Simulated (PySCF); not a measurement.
# C3H8FNSi2 (SMILES N#C[SiH2]C[C@H](F)[SiH3]): what the fields show

Input

```
{"job": {"kind": "nmr", "xc": "PBE0", "basis": "pcSseg-1"}, "charge": 0, "multiplicity": 1}
N      3.371325     1.364676     0.536258
C      2.779172     0.384662     0.495135
Si     1.767622    -1.186513     0.406415
C      0.111707    -0.632673    -0.364104
C     -0.620516     0.393069     0.491835
F     -0.833340    -0.156863     1.758084
Si    -2.325405     0.931277    -0.216990
H      2.477861    -2.101435    -0.490212
H      1.626323    -1.695682     1.766775
H     -0.536281    -1.499099    -0.509181
H      0.277719    -0.190492    -1.347693
H      0.030061     1.258733     0.669361
H     -3.129805    -0.278703    -0.381105
H     -2.060337     1.563271    -1.509705
H     -2.940520     1.853761     0.730766
```

Run with:

```sh
OMP_NUM_THREADS=1 python probes_run.py task.json out
```

Geometry: GFN2-xTB.

Theory: PBE0/pcSseg-1, SCF density, gas phase, non-relativistic in PySCF.

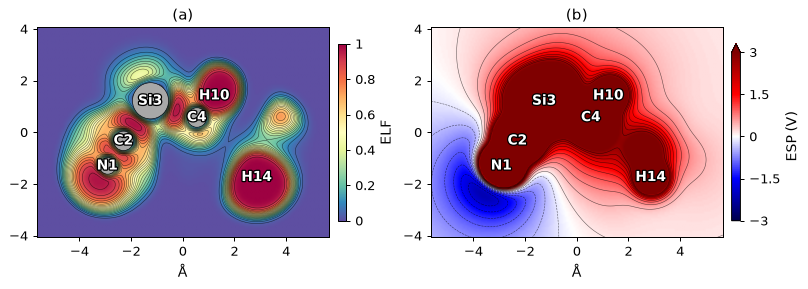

Figure 1. (a) ELF; (b) molecular electrostatic potential on the plane of atoms C2, Si3 and C4. Grey discs cover the atomic cores in the ELF map.

Describe what can be read from this map.

Answer. Atoms in the plane: N, C, Si and H. C–N (1.15 Å): the ELF peaks at about 0.85 between the atoms: a short, multiple covalent bond. C–Si (1.87 Å): the ELF peaks at about 1 between the atoms: a shared electron pair. C–H (1.09 Å): the ELF climbs to about 1 towards the hydrogen, as it does in any bond to H; a covalent bond by its length. C–Si (1.91 Å): the ELF peaks at about 0.95 between the atoms, as expected for localised, covalent bonding. The ELF also peaks beside N1, away from the bonds: lone-pair regions. In this plane, outside the dense part of the molecule, the potential is most negative (−2.1 V) near N1.

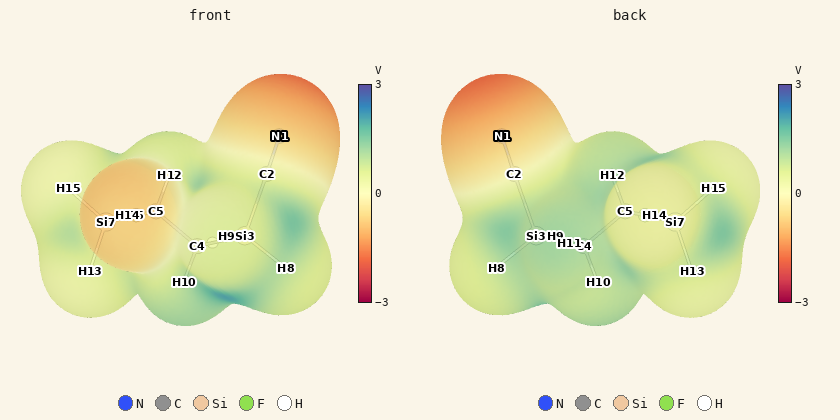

Figure 2. The molecular electrostatic potential painted on the density surface at 0.002 e/bohr³, seen from the front and from behind; red is negative and blue positive.

Describe the electrostatic potential map.

Answer. The most negative region (about −1.7 V, or −39 kcal/mol for a unit charge) lies over N1, the most positive (about +1.9 V, or +44 kcal/mol for a unit charge) over Si3. N1 is a likely acceptor of a hydrogen bond.

Time and hardware: the PBE0/pcSseg-1 NMR shielding run behind this (15 atoms in its input) took 54 s of wall time on one thread of Arm Neoverse N1, with a peak memory of 0.78 GiB. The host was shared, so the time is rough.
